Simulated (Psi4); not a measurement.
**Run report: CH2F2GeO, single-point calculation**

- system: CH2F2GeO
- method: HF/def2-TZVP, RHF (Psi4 1.11)

The geometry comes from this level: PBE0-D4/def2-TZVP.

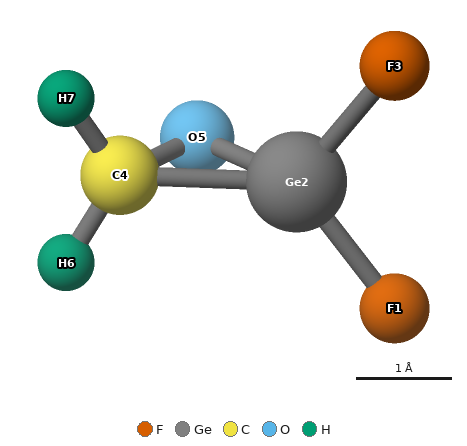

Figure 1. The structure (ball-and-stick view, seen at an oblique angle; atoms are numbered from 1 in the order of the input). Sticks mark near contacts. Bond lengths as drawn: C–Ge 1.87 Å, C–H 1.09 Å, C–O 1.47 Å, F–Ge 1.71 Å and Ge–O 1.78 Å.

## Input file (ch2f2geo.inp)
```
memory 1600 MB

molecule mol {
  0 1
  F     -0.658600    -2.224500     0.108200
  Ge     0.201600    -0.763100     0.305800
  F      1.623000    -1.214000     1.136900
  C     -0.340500     0.959200    -0.183700
  O      0.441700     0.200800    -1.173400
  H     -1.374800     1.145000    -0.467700
  H      0.168700     1.828700     0.228300
  units angstrom
  symmetry c1
}

set basis def2-TZVP
set reference rhf
set scf_type df
set soscf true

e, wfn = energy('hf', return_wfn=True)
```

Machine: 1 thread of INTEL XEON PLATINUM @ 2.30GHz (Emerald Rapids), 24 GiB of memory available, shared host.

Launched with:
```bash
psi4 -n 1 ch2f2geo.inp ch2f2geo.out
```

## The program's output
```
Psi4 1.11 release

   => Loading Basis Set <=

    Name: DEF2-TZVP
    Role: ORBITAL
    Keyword: BASIS

         ---------------------------------------------------------
                                   SCF
                              RHF Reference
                        1 Threads,   1525 MiB Core
         ---------------------------------------------------------

  ==> Geometry <==

    Molecular point group: c1
    Full point group: C1

    Geometry (in Angstrom), charge = 0, multiplicity = 1:

       Center              X                  Y                   Z               Mass
    ------------   -----------------  -----------------  -----------------  -----------------
         F           -0.905118306330    -1.491623402785    -0.068268385162    18.998403162730
         GE          -0.044918306330    -0.030223402785     0.129331614838    73.921177761000
         F            1.376481693670    -0.481123402785     0.960431614838    18.998403162730
         C           -0.587018306330     1.692076597215    -0.360168385162    12.000000000000
         O            0.195181693670     0.933676597215    -1.349868385162    15.994914619570
         H           -1.621318306330     1.877876597215    -0.644168385162     1.007825032230
         H           -0.077818306330     2.561576597215     0.051831614838     1.007825032230

  Running in c1 symmetry.

  Rotational constants: A =      0.18775  B =      0.11755  C =      0.08628 [cm^-1]
  Rotational constants: A =   5628.65034  B =   3524.18025  C =   2586.63706 [MHz]
  Nuclear repulsion =  413.712418990930814

  Charge       = 0
  Multiplicity = 1
  Electrons    = 66
  Nalpha       = 33
  Nbeta        = 33

  ==> Algorithm <==

  SCF Algorithm Type is DF.
  DIIS enabled.
  MOM disabled.
  Fractional occupation disabled.
  Guess Type is SAD.
  Energy threshold   = 1.00e-06
  Density threshold  = 1.00e-06
  Integral threshold = 1.00e-12

  ==> Primary Basis <==

  Basis Set: DEF2-TZVP
    Blend: DEF2-TZVP
    Number of shells: 68
    Number of basis functions: 184
    Number of Cartesian functions: 211
    Spherical Harmonics?: true
    Max angular momentum: 3

   => Loading Basis Set <=

    Name: (DEF2-TZVP AUX)
    Role: JKFIT
    Keyword: DF_BASIS_SCF

  ==> Integral Setup <==

  DFHelper Memory: AOs need 0.159 GiB; user supplied 1.118 GiB.
  SCF_SUBTYPE=INCORE selected. In-core MEM_DF algorithm will be used.
  Using in-core AOs.

  ==> MemDFJK: Density-Fitted J/K Matrices <==

    J tasked:                   Yes
    K tasked:                   Yes
    wK tasked:                   No
    Memory [MiB]:              1144
    Algorithm:                 Core
    Schwarz Cutoff:           1E-12
    Mask sparsity (%):       3.6744
    Fitting Condition:        1E-10

   => Auxiliary Basis Set <=

  Basis Set: (DEF2-TZVP AUX)
    Blend: DEF2-UNIVERSAL-JKFIT
    Number of shells: 172
    Number of basis functions: 608
    Number of Cartesian functions: 779
    Spherical Harmonics?: true
    Max angular momentum: 5

  Minimum eigenvalue in the overlap matrix is 7.6827986324E-04.
  Reciprocal condition number of the overlap matrix is 1.1352463568E-04.
    Using symmetric orthogonalization.

  ==> Pre-Iterations <==

  SCF Guess: Superposition of Atomic Densities via on-the-fly atomic UHF (no occupation information).

   -------------------------
    Irrep   Nso     Nmo
   -------------------------
     A        184     184
   -------------------------
    Total     184     184
   -------------------------

  ==> Iterations <==

                           Total Energy        Delta E     RMS |[F,P]|

   @DF-RHF iter SAD: -2383.81258882070233   -2.38381e+03   0.00000e+00
   @DF-RHF iter   1: -2387.30696460008903   -3.49438e+00   1.40342e-02 ADIIS/DIIS
   @DF-RHF iter   2: -2387.78150266095054   -4.74538e-01   1.12681e-02 ADIIS/DIIS
   @DF-RHF iter   3: -2388.29050807577914   -5.09005e-01   5.33169e-04 ADIIS/DIIS
   @DF-RHF iter   4: -2388.29339648406540   -2.88841e-03   1.71123e-04 SOSCF, nmicro=5
   @DF-RHF iter   5: -2388.29382289779005   -4.26414e-04   3.26567e-06 SOSCF, nmicro=5
   @DF-RHF iter   6: -2388.29382308553886   -1.87749e-07   1.33358e-07 SOSCF, nmicro=conv
  Energy and wave function converged.

  ==> Post-Iterations <==

    Orbital Energies [Eh]
    ---------------------

    Doubly Occupied:

       1A   -405.326452     2A    -52.227519     3A    -46.317394
       4A    -46.316122     5A    -46.314674     6A    -26.307091
       7A    -26.307072     8A    -20.571580     9A    -11.326937
      10A     -7.277562    11A     -5.255852    12A     -5.255009
      13A     -5.252965    14A     -1.750668    15A     -1.742609
      16A     -1.733056    17A     -1.730054    18A     -1.728897
      19A     -1.590316    20A     -1.564075    21A     -1.350185
      22A     -0.918464    23A     -0.789902    24A     -0.706643
      25A     -0.695223    26A     -0.683737    27A     -0.663456
      28A     -0.655415    29A     -0.649462    30A     -0.642743
      31A     -0.575651    32A     -0.479464    33A     -0.413848

    Virtual:

      34A      0.068629    35A      0.144647    36A      0.160606
      37A      0.171620    38A      0.197514    39A      0.212049
      40A      0.253864    41A      0.314377    42A      0.365980
      43A      0.371093    44A      0.381568    45A      0.408441
      46A      0.417456    47A      0.441336    48A      0.466341
      49A      0.484877    50A      0.506312    51A      0.552937
      52A      0.615615    53A      0.621754    54A      0.640714
      55A      0.642363    56A      0.714373    57A      0.720892
      58A      0.792217    59A      0.804236    60A      0.835626
      61A      0.838016    62A      0.854293    63A      0.894747
      64A      0.933250    65A      0.970018    66A      1.007952
      67A      1.037184    68A      1.062473    69A      1.086576
      70A      1.116905    71A      1.150749    72A      1.172797
      73A      1.181249    74A      1.201567    75A      1.286165
      76A      1.288848    77A      1.326862    78A      1.341652
      79A      1.373452    80A      1.436992    81A      1.494083
      82A      1.572367    83A      1.594118    84A      1.624554
      85A      1.759914    86A      1.786226    87A      1.851459
      88A      1.901153    89A      1.991312    90A      2.148207
      91A      2.158578    92A      2.190077    93A      2.228310
      94A      2.278650    95A      2.293934    96A      2.327922
      97A      2.363879    98A      2.398190    99A      2.471179
     100A      2.511076   101A      2.551182   102A      2.610100
     103A      2.634758   104A      2.696044   105A      2.729184
     106A      2.759202   107A      2.771135   108A      2.825734
     109A      2.892831   110A      2.897298   111A      2.949626
     112A      2.980243   113A      3.014271   114A      3.102312
     115A      3.172856   116A      3.177612   117A      3.249241
     118A      3.258115   119A      3.284858   120A      3.388682
     121A      3.419872   122A      3.553116   123A      3.575862
     124A      3.609004   125A      3.713132   126A      3.737051
     127A      3.782003   128A      3.790934   129A      3.816531
     130A      3.843333   131A      3.846869   132A      3.964995
     133A      3.993591   134A      4.009714   135A      4.029807
     136A      4.452631   137A      4.479272   138A      4.485844
     139A      4.675068   140A      4.754378   141A      4.920655
     142A      5.412449   143A      5.524328   144A      5.678988
     145A      5.700912   146A      5.755046   147A      5.760362
     148A      6.100162   149A      6.106888   150A      6.344778
     151A      6.936867   152A      7.045354   153A      7.102260
     154A      7.184056   155A      7.335327   156A      7.370133
     157A      7.374752   158A      7.383766   159A      7.384992
     160A      7.385242   161A      7.389325   162A      7.396433
     163A      7.419744   164A      7.422878   165A      7.441277
     166A      7.463982   167A      7.465068   168A      7.515691
     169A      7.556168   170A      7.790099   171A      8.874396
     172A      8.897810   173A      8.912038   174A      8.938660
     175A      9.135946   176A      9.157644   177A      9.198764
     178A      9.248939   179A      9.489068   180A      9.507959
     181A     23.185387   182A     45.321159   183A     58.750015
     184A     58.782060

    Final Occupation by Irrep:
              A
    DOCC [    33 ]
    NA   [    33 ]
    NB   [    33 ]

  @DF-RHF Final Energy: -2388.29382308553886

   => Energetics <=

    Nuclear Repulsion Energy =            413.7124189909308143
    One-Electron Energy =               -4153.7722876469488256
    Two-Electron Energy =                1351.7660455704790365
    Total Energy =                      -2388.2938230855388611

Computation Completed

Properties will be evaluated at   0.000000,   0.000000,   0.000000 [a0]

Properties computed using the SCF density matrix

 Multipole Moments:

 ------------------------------------------------------------------------------------
     Multipole            Electronic (a.u.)      Nuclear  (a.u.)        Total (a.u.)
 ------------------------------------------------------------------------------------

 L = 1.  Multiply by 2.5417464519 to convert [e a0] to [Debye]
 Dipole X            :          0.9692470           -1.6155424           -0.6462954
 Dipole Y            :         -5.5064277            6.3106561            0.8042284
 Dipole Z            :          3.2594367           -2.6157843            0.6436524
 Magnitude           :                                                    1.2160467

 ------------------------------------------------------------------------------------

	total time  =          3 seconds =       0.05 minutes

    Psi4 run time: 0:00:03.46
```

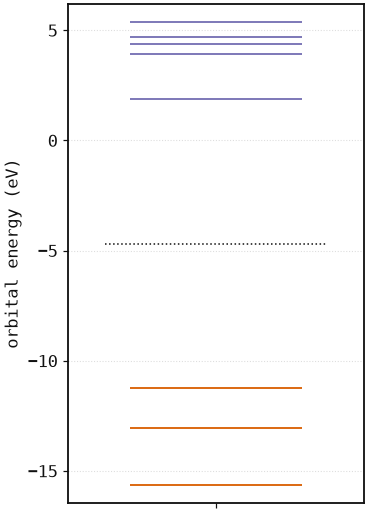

Figure 2. Orbital energies near the frontier; the dotted line parts filled from empty levels, and levels within 0.02 eV of each other stand side by side. Highest filled −11.26 eV, lowest empty 1.87 eV, 13.13 eV apart.

## Key numbers

- outcome: converged
- total energy: −2388.293823 hartree
- basis functions: 184
- HOMO: −11.26 eV
- LUMO: 1.87 eV
- dipole moment: 3.09 D
- wall time: 4.5 s
- peak memory: 0.41 GiB
